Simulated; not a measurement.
A series of calculations on WH$_{4}$O$_{2}$Cl$_{2}$F$_{2}$

### Relaxation

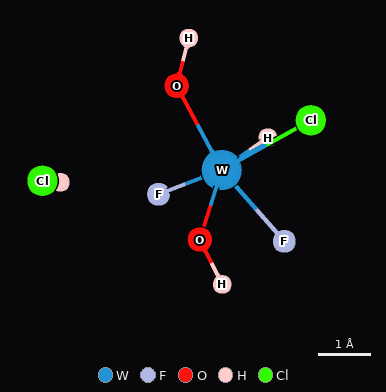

This is the input geometry for a relaxation of WH$_{4}$O$_{2}$Cl$_{2}$F$_{2}$. Style: ball-and-stick. Shown at a tilt.

The run was meant to prepare an end point of a later path (reaction) calculation, from a guessed geometry; whether the relaxed structure still is that end point isn't judged here.

Theory: RKS revPBE-D4/def2-SVP.

Input file:
```yaml
crystal:
  periodic: [false, false, false]
  atoms:
    - { symbol: W, position_ang: [0.070442, 0.014858, -0.082494] }
    - { symbol: F, position_ang: [-0.102454, 0.121787, 1.77795] }
    - { symbol: O, position_ang: [1.914605, -0.451544, -0.164286] }
    - { symbol: H, position_ang: [2.292084, -1.35657, -0.213637] }
    - { symbol: O, position_ang: [-0.327011, 1.839919, -0.215465] }
    - { symbol: H, position_ang: [-0.816458, 2.433801, -0.81545] }
    - { symbol: H, position_ang: [-1.605164, -0.366023, -0.0255] }
    - { symbol: F, position_ang: [-0.0526, -1.908162, -0.045846] }
    - { symbol: Cl, position_ang: [-0.321351, -0.056708, -2.380207] }
    - { symbol: Cl, position_ang: [2.252924, 2.213346, 1.750759] }
    - { symbol: H, position_ang: [1.199783, 1.682796, 2.382276] }
basis:
  gaussian: { orbitals: def2-SVP }
hamiltonian:
  xc: revpbe
  dispersion: d4
relax:
  f_tol: 0.03
  max_steps: 50
```

Launched with:
```bash
dft run input.yaml --threads 4 --pin off --max-ram 5120MiB --backend cpu --events-out ev --progress --plain --runs-dir out
```

**Where does the relaxation end?**

The largest move after the best rigid fit is that of H4, 1.91 Å. Largest moves by element: H 1.91 Å, Cl 1.42 Å, O 0.77 Å, F 0.43 Å, W 0.37 Å. Some distances before and after: W1–Cl10 3.600 → 4.244 Å, W1–F2 1.872 → 1.995 Å, W1–F8 1.927 → 1.875 Å, W1–O3 1.904 → 1.874 Å. Bond angles that change, for instance: O3–W1–F8 79.5° → 102.7°, O3–W1–O5 116.2° → 96.1°, H7–W1–Cl9 82.1° → 100.9°. The energy falls by 41.7 kJ/mol in 28 accepted moves (29 points after the start). Largest force component: 0.86 eV/Å at the start, 0.013 eV/Å at the end. The line search rejected the trial step at point 3 of the run, counted from 0. The run took 85 s on 4 threads of Arm Neoverse V2 (shared host), peak memory 0.22 GiB.

Final geometry:

```xyz
11

W    -0.0433   -0.0742   -0.4192
F     0.1259    0.3780    1.5166
O     1.8175    0.0996   -0.2756
H     2.3687    0.4219    0.4908
O    -0.3681    1.6912   -0.9666
H    -1.1886    2.2054   -1.0750
H    -1.6078    0.1591    0.2501
F    -0.3376   -1.8369    0.1478
Cl   -0.5785   -0.8409   -2.5258
Cl    2.8006    1.1370    2.4891
H     1.5159    0.8273    2.3359
```

After the run, drawn alike:

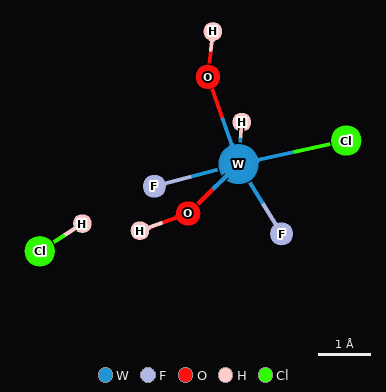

### Relaxation

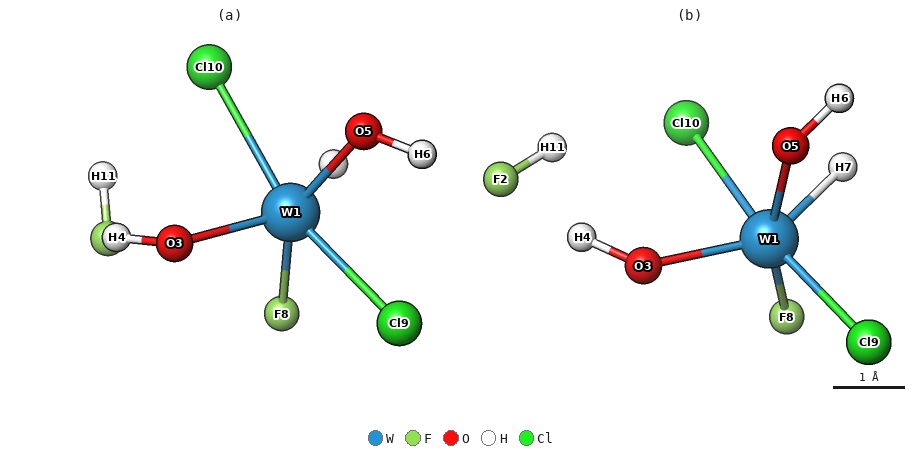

The structure of WH$_{4}$O$_{2}$Cl$_{2}$F$_{2}$ before (left) and after (right) a relaxation, at one scale.

Style: ball-and-stick. Shown at a tilt.

The run was meant to prepare an end point of a later path (reaction) calculation, from a guessed geometry; whether the relaxed structure still is that end point isn't judged here.

Method: RKS revPBE-D4/def2-SVP.

The input:
```yaml
crystal:
  periodic: [false, false, false]
  atoms:
    - { symbol: W, position_ang: [0.108658, 0.476591, -0.2671] }
    - { symbol: F, position_ang: [1.185654, -0.997279, 2.197436] }
    - { symbol: O, position_ang: [1.877122, -0.14655, -0.177324] }
    - { symbol: H, position_ang: [2.217834, -0.435721, 0.701435] }
    - { symbol: O, position_ang: [0.005354, 2.108227, -1.222239] }
    - { symbol: H, position_ang: [-0.423307, 2.145303, -2.102518] }
    - { symbol: H, position_ang: [-1.185838, 0.879695, 0.752418] }
    - { symbol: F, position_ang: [-0.604397, -1.207609, 0.191213] }
    - { symbol: Cl, position_ang: [-0.638936, -0.29366, -2.406595] }
    - { symbol: Cl, position_ang: [0.84097, 1.921019, 1.508698] }
    - { symbol: H, position_ang: [1.121686, -0.282516, 2.792676] }
basis:
  gaussian: { orbitals: def2-SVP }
hamiltonian:
  xc: revpbe
  dispersion: d4
relax:
  f_tol: 0.03
  max_steps: 50
```

Command:
```bash
dft run input.yaml --threads 4 --pin off --max-ram 5120MiB --backend cpu --events-out ev --progress --plain --runs-dir out
```

**What changed between the two?**

The largest move after the best rigid fit is that of F2, 1.56 Å. By element the largest moves are F 1.56 Å, Cl 1.35 Å, H 1.00 Å, O 0.58 Å, W 0.46 Å. Among the contacts that change: W1–F2 3.067 → 3.927 Å, Cl10–H11 2.566 → 1.964 Å, W1–Cl10 2.403 → 2.525 Å, W1–Cl9 2.394 → 2.308 Å. Among the angles between lasting bonds that change: F8–W1–Cl10 118.2° → 87.5°, W1–O5–H6 120.6° → 136.0°, W1–O3–H4 117.7° → 132.0°. After 19 accepted moves (20 points after the start) the energy has fallen by 56.3 kJ/mol. The largest force component goes from 0.74 to 0.011 eV/Å. The line search rejected the trial step at point 19 of the run, counted from 0.

### Path

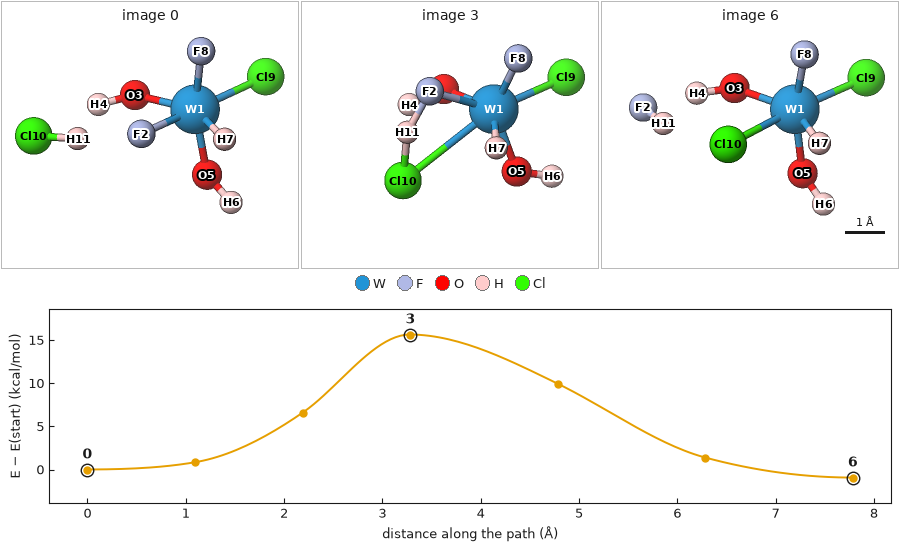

A search for the minimum-energy path of WH₄O₂Cl₂F₂ by the nudged elastic band. Images are numbered from 0 (start) to 6 (end). A ball-and-stick model, seen face on.

The calculation used an electronic-structure code, RKS revPBE-D4/def2-SVP. Settings: 5 movable images; climbing image; force threshold 0.05 eV/Å; iteration limit 60; starting path through a guess of the saddle point.

Question: Describe the mechanism and the energy profile.

Answer: The energy climbs by 15.6 kcal/mol to image 3 and then falls by 16.6 kcal/mol, so the end point sits at −0.9 kcal/mol. Breaking: Cl10–H11 (1.33 → 1.48 at the top → 1.96 Å), W1–F2 (2.00 → 2.14 at the top → 3.93 Å). Forming: F2–H11 (1.67 → 1.24 at the top → 0.97 Å), W1–Cl10 (4.24 → 3.00 at the top → 2.52 Å). The band is converged.

The run took 4.8 min on 4 threads of Arm Neoverse V2 (shared host), peak memory 0.24 GiB.
